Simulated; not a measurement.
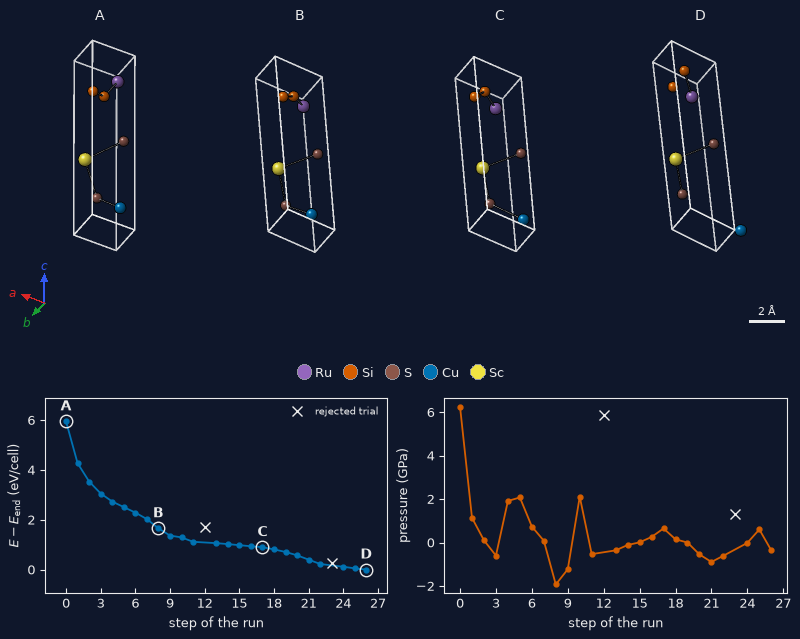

Frames of a relaxation of an interface cell of composition ScCuSi2RuS2, marked on the history of the run. The picture is a ball-and-stick view of the reduced cell, seen from a free direction. Lengths and directions refer to the drawn axes.

The start is a stack structure.

These are results of DFT, PAW plane waves, r2SCAN, not measurements.

Input
```yaml
crystal:
  lattice:
    - [3.636512, 0.012013, 0.004957]
    - [1.80785, -3.168723, -0.002271]
    - [0.014759, 0.01633, 10.890217]
  atoms:
    - { symbol: Ru, position: [0.120652, 0.34217, 0.081136], spin: 2.0 }
    - { symbol: Si, position: [0.563392, 0.628872, 0.239075] }
    - { symbol: Si, position: [0.930605, 0.86731, 0.270156] }
    - { symbol: S, position: [0.149916, 0.743706, 0.473386] }
    - { symbol: S, position: [0.50792, 0.114161, 0.756733] }
    - { symbol: Cu, position: [0.216146, 0.707837, 0.857599], spin: 1.0 }
    - { symbol: Sc, position: [0.906315, 0.389856, 0.60431] }
kpoints:
  mp_grid: { grid: [6, 6, 2], shift: [0.0, 0.5, 0.0] }
magnetization:
  spin_polarized: true
scf:
  occupations: { method: fermi_dirac, width: 0.1275 }
  lower_state_search: "off"
hamiltonian:
  pseudopotentials: { kind: paw }
  xc: r2scan
basis:
  ecutwfc: 500
  fft_grid_basis: typed
relax:
  max_steps: 40
  cell: { p_target: 0.0 }
output:
  forces: true
  stress: true
  eigenvalues: true
  bader: false
  populations: true
  elf: true
  write_potential: true
  volumetric_format: npy
  dos:
    e_range: [-12, 8]
    de: 0.05
    projected: { site_lists: { Cu: [Cu], Ru: [Ru], S: [S], Sc: [Sc], Si: [Si] } }
  write_density: true
checkpoint:
  read: saved_state
```

Launched with:
```bash
dft run input.yaml --threads 2 --pin off --max-ram 4096MiB --backend cpu --events-out ev --progress --plain --runs-dir out
```

### Describe the path.

The run was cut off at its time limit before the relaxation converged, so the last structure is only a point on the way. After 24 accepted moves (26 points after the start) the energy has fallen by 5.945 eV per cell of the calculation. The largest force component goes from 4.8 to 0.12 eV/Å. Pressure: 6.25 GPa at the start and −0.36 GPa at the end. The line search rejected the trial steps at points 12, 23 of the run. The atom that moves furthest relative to the cell is Cu6 (1.95 Å along [−3 −2 −1]). Largest moves by element: Cu 1.95 Å, Si 1.80 Å, Ru 0.72 Å, S 0.55 Å, Sc 0.16 Å. The drawn cell changes as follows: a 3.637 → 3.817 Å (+5.0 %), b 3.648 → 3.788 Å (+3.8 %), c 10.890 → 10.414 Å (−4.4 %), α 90.1° → 89.8°, β 90.2° → 79.4°, γ 119.5° → 120.3°; the volume changes by +1.0 %. Some distances before and after: Si2–Cu6 5.122 → 2.380 Å, Si2–Cu6 (another image) 4.858 → 2.395 Å, S5–Cu6 2.179 → 4.409 Å, S5–Cu6 (another image) 2.465 → 4.435 Å. New bonds form: Si2–Cu6 (4.31 → 2.40 Å), Si2–Cu6 (4.86 → 2.39 Å), Si2–Cu6 (5.12 → 2.38 Å), Si3–Cu6 (4.58 → 2.91 Å). Bonds break: S5–Cu6 (2.18 → 4.41 Å), S5–Cu6 (2.47 → 4.44 Å), Si2–Si3 (1.95 → 2.95 Å), Si2–Si3 (2.05 → 2.95 Å). Bond angles that change, for instance: Si2–Ru1–Si3 91.1° → 170.0°, Si2–Ru1–Si3 97.4° → 170.0°, Cu6–S5–Sc7 163.7° → 121.4°. The program noted that the starting moments weren't kept. From step 0 to 8: Si2 moves most (0.99 Å), volume −0.2 %, energy −4.288 eV per cell of the calculation. From step 8 to 17: Cu6 moves most (0.80 Å), volume −1.1 %, energy −0.757 eV per cell of the calculation. From step 17 to 26: Cu6 moves most (1.25 Å), volume +2.3 %, energy −0.899 eV per cell of the calculation.

Timing: the run behind this (7 atoms in its input) was stopped at its time limit after 1.8 h of wall time on 2 threads of Arm Neoverse N1, with a peak memory of 0.95 GiB. The host was shared, so the time is rough. The program was a development build.
